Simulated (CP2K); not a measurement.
System: HfIn₄SiO₆, space group P1 (No. 1) (cell built by us, not taken from a database).

Structure:
```yaml
crystal:
  lattice:
    - [5.69869, 0.00000, 0.00000]
    - [-0.70099, 6.10862, 0.00000]
    - [-2.71996, -1.39790, 6.63735]
  atoms:
    - { symbol: Hf, position: [0.11793, 0.01556, 0.13292] }
    - { symbol: In, position: [0.38842, 0.99901, 0.72891] }
    - { symbol: In, position: [0.75865, 0.00842, 0.49586] }
    - { symbol: In, position: [0.23461, 0.48841, 0.53300] }
    - { symbol: In, position: [0.59649, 0.48211, 0.20528] }
    - { symbol: Si, position: [0.86778, 0.44029, 0.85544] }
    - { symbol: O, position: [0.55316, 0.38738, 0.79290] }
    - { symbol: O, position: [0.93454, 0.38483, 0.65596] }
    - { symbol: O, position: [0.98414, 0.26218, 0.00347] }
    - { symbol: O, position: [0.99083, 0.69806, 0.98452] }
    - { symbol: O, position: [0.08665, 0.06493, 0.39374] }
    - { symbol: O, position: [0.48680, 0.10883, 0.21799] }
```

Computed with CP2K 2026.2: DFT in Gaussian orbitals with a plane-wave density, no spin polarisation; energies at scaled volumes of the given cell, shape and fractions fixed, counted from the fit's minimum, third-order Birch-Murnaghan fit. Level: PBE.

```csv
setting,value
k mesh,5×5×4
occupations,Fermi–Dirac
smearing width,0.05 eV
potentials,GTH PBE with UZH TZVP basis
density cutoff,8163 eV
program settings,"ngrids 4, basis sets Hf TZVP-MOLOPT-PBE-GTH-q12, basis sets In TZVP-MOLOPT-PBE-GTH-q13, basis sets Si TZVP-MOLOPT-PBE-GTH-q4, basis sets O TZVP-MOLOPT-PBE-GTH-q6"
```

What does the calculation give for the energy and pressure against volume? The volume takes the values 18.10, 18.48, 18.87, 19.25, 19.64, 20.02, 20.41 Å³/atom.

A third-order Birch–Murnaghan fit gives V0 = 19.16 Å³/atom, B0 = 85.8 GPa and B′ = 4.1. The energy is 17.31 meV/atom at volume 18.10 Å³/atom and 19.63 meV/atom at 20.41 Å³/atom; the lowest computed point is at volume 19.25 Å³/atom (0.15 meV/atom), in a single well. The pressure falls from 5.52 GPa at volume 18.10 Å³/atom to −4.75 GPa at 20.41 Å³/atom, and changes sign near 19.16 Å³/atom.

| volume (Å³/atom) | energy (meV/atom) | pressure (GPa) |
| --- | --- | --- |
| 18.10 | 17.31 | 5.52 |
| 18.48 | 6.75 | 3.31 |
| 18.87 | 1.21 | 1.33 |
| 19.25 | 0.15 | −0.44 |
| 19.64 | 3.08 | −2.04 |
| 20.02 | 9.72 | −3.47 |
| 20.41 | 19.63 | −4.75 |

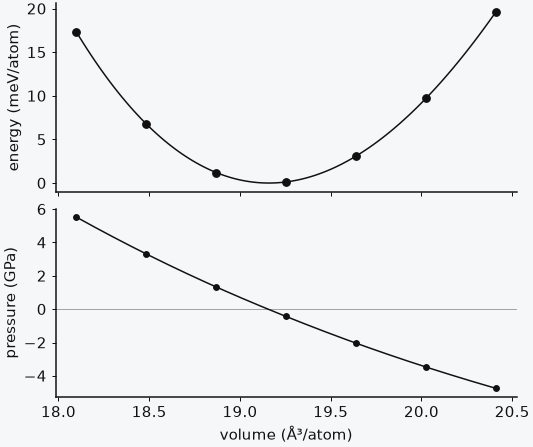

Note: shape and atomic fractions are frozen while scaling, which makes layered, chain and framework solids too stiff.

The PBE equation of state behind this (12 atoms in its input) needed 9.8 min of wall time on 6 threads of Arm Neoverse V1. The host was shared with other jobs.
